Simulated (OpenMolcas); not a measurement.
**Multiconfigurational calculation for V³⁺ complex**

- system: V³⁺ with 6 ligands (F and H2O; tetragonal octahedron, 1.95 Å), neutralised by 6 outer point charges of +0.17 e, whose field is part of the energies.
- method: state-averaged SS-CASPT2, IPEA shift 0.5, imaginary shift 0.1 hartree, closed shells 3s 3p of the metal and the valence shells of the ligands correlated, active space 2 electrons in the shell 3d, basis ANO-RCC-VTZP on the metal and ANO-RCC-VDZP on the ligands, DKH2 scalar Hamiltonian, spin-orbit coupling by RASSI with atomic mean-field integrals (OpenMolcas)

### The input
```
&GATEWAY
Coord
11

V 0.0 0.0 0.0
F 1.950000 0.000000 0.000000
F 0.000000 1.950000 0.000000
F -1.950000 0.000000 0.000000
F 0.000000 -1.950000 0.000000
O 0.000000 0.000000 1.879800
H 0.779741 0.000000 2.456778
H -0.779741 0.000000 2.456778
O 0.000000 0.000000 -1.879800
H 0.779741 0.000000 -2.456778
H -0.779741 0.000000 -2.456778
Basis=V.ANO-RCC-VTZP,F.ANO-RCC-VDZP,H.ANO-RCC-VDZP,O.ANO-RCC-VDZP
Group=XYZ
NoMove
AngMom=0.0 0.0 0.0
AMFI
RICD
XField
3 Angstrom 0
4.550000 0.000000 0.000000 0.166667
0.000000 4.550000 0.000000 0.166667
0.000000 0.000000 5.479800 0.166667
&SEWARD
&RASSCF
FileOrb=start.orb
Symmetry=1
Spin=3
nActEl=2 0 0
Inactive=18 21
Ras2=5 0
CIRoot=10 10 1
SDav=10
CIMx=300
Iter=150 100
PrWF=0.3
OrbListing=Nothing
MaxOrb=0
LevShft=1.0
>>> COPY $Project.JobIph JOB001
&RASSCF
FileOrb=start.orb
Symmetry=1
Spin=1
nActEl=2 0 0
Inactive=18 21
Ras2=5 0
CIRoot=15 15 1
SDav=15
CIMx=300
Iter=150 100
PrWF=0.3
OrbListing=Nothing
MaxOrb=0
LevShft=1.0
>>> COPY $Project.JobIph JOB002
&RASSI
NrOfJobIphs=2 10 15
1 2 3 4 5 6 7 8 9 10
1 2 3 4 5 6 7 8 9 10 11 12 13 14 15
IphNames
JOB001
JOB002
EJob
SpinOrbit
DIPRint=1.0
SOCoupling=1000.0
Subsets=2
Property=9
'ANGMOM' 1 'ANGMOM' 2 'ANGMOM' 3 'MLTPL  1' 1 'MLTPL  1' 2 'MLTPL  1' 3
'AMFI' 1 'AMFI' 2 'AMFI' 3
SOProperty=3
'ANGMOM' 1 'ANGMOM' 2 'ANGMOM' 3
>>> COPY JOB001 $Project.JobIph
&CASPT2
Multistate=10 1 2 3 4 5 6 7 8 9 10
NoMult
Frozen=5 6
IPEA=0.5
Imaginary=0.1
MaxIter=60
WThr=0.0 0.3 0.05
PrWF=0.5
NoMix
>>> COPY JOB002 $Project.JobIph
&CASPT2
Multistate=15 1 2 3 4 5 6 7 8 9 10 11 12 13 14 15
NoMult
Frozen=5 6
IPEA=0.5
Imaginary=0.1
MaxIter=60
WThr=0.0 0.3 0.05
PrWF=0.5
NoMix
```

The file start.orb holds starting orbitals from an earlier step. A driver script formed the levels outside the program, from RASSI's spin-orbit matrix and the CASPT2 energies (for multi-state variants, the effective Hamiltonian), averaged over the components of each term or state. The log and the time are those of the CASPT2 step.

Launched with:
```bash
OMP_NUM_THREADS=1 MOLCAS_MEM=2457 MOLCAS_PROJECT=a pymolcas a.inp > a.log  # once for each step of the input, in one work folder
```

### The program's output (extracts)
```
--- CASPT2 ---
Orbital specifications:
      -----------------------

      Symmetry species                           1   2
                                                ag  au
      Frozen orbitals                            5   6
      Inactive orbitals                         13  15
      Active orbitals                            5   0
      Secondary orbitals                        59  60
      Deleted orbitals                           0   0
      Number of basis functions                 82  81
Type of calculation                        SS-CASPT2
      Fock operator                              state-specific
      IPEA shift                                 0.50
      Real shift                                 0.00
      Imaginary shift                            0.10
      The input orbitals will be transformed to quasi-canonical
Reference energy:       -1499.0516354552
      E2 (Non-variational):      -1.6883953424
      Shift correction:          -0.0011688498
      E2 (Variational):          -1.6895641922
      Total energy:           -1500.7411996474
      Residual norm:              0.0000004593
      Reference weight:           0.71480
      Contributions to the CASPT2 correlation energy
      Active & Virtual Only:         -0.0061186666
      One Inactive Excited:          -0.1311262477
      Two Inactive Excited:          -1.5511504282
Reference energy:       -1499.0443379595
      E2 (Non-variational):      -1.6868815784
      Shift correction:          -0.0011631496
      E2 (Variational):          -1.6880447280
      Total energy:           -1500.7323826875
      Residual norm:              0.0000004815
      Reference weight:           0.71527
      Contributions to the CASPT2 correlation energy
      Active & Virtual Only:         -0.0060324078
      One Inactive Excited:          -0.1306847010
      Two Inactive Excited:          -1.5501644695
::    CASPT2 Root  1     Total energy:  -1500.74119965
::    CASPT2 Root  2     Total energy:  -1500.73238269
::    CASPT2 Root  3     Total energy:  -1500.71951008
::    CASPT2 Root  4     Total energy:  -1500.66360699
::    CASPT2 Root  5     Total energy:  -1500.65187358
::    CASPT2 Root  6     Total energy:  -1500.64773509
::    CASPT2 Root  7     Total energy:  -1500.62325779
::    CASPT2 Root  8     Total energy:  -1500.60727611
::    CASPT2 Root  9     Total energy:  -1500.59276161
::    CASPT2 Root 10     Total energy:  -1500.56899587
--- CASPT2 ---
Orbital specifications:
      -----------------------

      Symmetry species                           1   2
                                                ag  au
      Frozen orbitals                            5   6
      Inactive orbitals                         13  15
      Active orbitals                            5   0
      Secondary orbitals                        59  60
      Deleted orbitals                           0   0
      Number of basis functions                 82  81
Type of calculation                        SS-CASPT2
      Fock operator                              state-specific
      IPEA shift                                 0.50
      Real shift                                 0.00
      Imaginary shift                            0.10
      The input orbitals will be transformed to quasi-canonical
Reference energy:       -1498.9925794783
      E2 (Non-variational):      -1.7050343573
      Shift correction:          -0.0011976684
      E2 (Variational):          -1.7062320257
      Total energy:           -1500.6988115040
      Residual norm:              0.0000001557
      Reference weight:           0.71178
      Contributions to the CASPT2 correlation energy
      Active & Virtual Only:         -0.0118616804
      One Inactive Excited:          -0.1342472881
      Two Inactive Excited:          -1.5589253887
Reference energy:       -1498.9888533182
      E2 (Non-variational):      -1.7043363609
      Shift correction:          -0.0011890573
      E2 (Variational):          -1.7055254182
      Total energy:           -1500.6943787364
      Residual norm:              0.0000002357
      Reference weight:           0.71222
      Contributions to the CASPT2 correlation energy
      Active & Virtual Only:         -0.0118930876
      One Inactive Excited:          -0.1345531140
      Two Inactive Excited:          -1.5578901593
::    CASPT2 Root  1     Total energy:  -1500.69881150
::    CASPT2 Root  2     Total energy:  -1500.69437874
::    CASPT2 Root  3     Total energy:  -1500.68520527
::    CASPT2 Root  4     Total energy:  -1500.67143682
::    CASPT2 Root  5     Total energy:  -1500.67016059
::    CASPT2 Root  6     Total energy:  -1500.60939492
::    CASPT2 Root  7     Total energy:  -1500.61922816
::    CASPT2 Root  8     Total energy:  -1500.59706035
::    CASPT2 Root  9     Total energy:  -1500.60153932
::    CASPT2 Root 10     Total energy:  -1500.59248271
::    CASPT2 Root 11     Total energy:  -1500.58330238
::    CASPT2 Root 12     Total energy:  -1500.56815490
::    CASPT2 Root 13     Total energy:  -1500.51559040
::    CASPT2 Root 14     Total energy:  -1500.51489059
::    CASPT2 Root 15     Total energy:  -1500.44611606
```

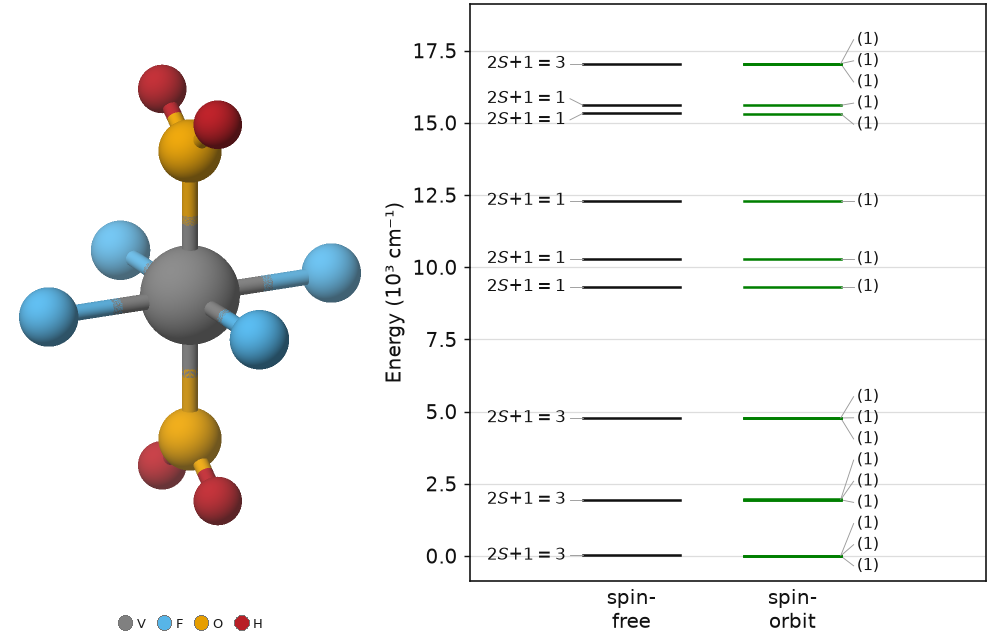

**Figure 1.** V³⁺ (3d²) with 6 ligands, F⁻ with axial H₂O, at 1.95 Å (arrangement: tetragonal octahedron, Ci), axial distortion 0.964, neutralised by outer point charges of +0.17 e, and its levels. Labels give the representation in O, Td, D4 or D3 as the site allows (double group for half-integer spin) where it could be assigned and, in brackets, the degeneracy; spin-free states, where drawn, share the zero of the spin-orbit levels. The ground level is non-degenerate, 100 % from states of spin multiplicity 3. The next level lies at 6.3 cm⁻¹.

### Summary

```tsv
quantity	value
outcome	converged
energy of the lowest spin-free term	−1500.74120 hartree
energy of the lowest spin-orbit level	−1500.74129 hartree
CASPT2 correlation energy	−1.6896 hartree
largest spread among components of a term	0.0 cm⁻¹
lowest reference weight	0.709
hardware	1 thread of Arm Neoverse V1, 24 GiB of memory available, shared host
wall time	2.1 min
peak memory	0.2 GiB
```

### Remarks

Caveats: distances are set from ionic radii, not optimised.
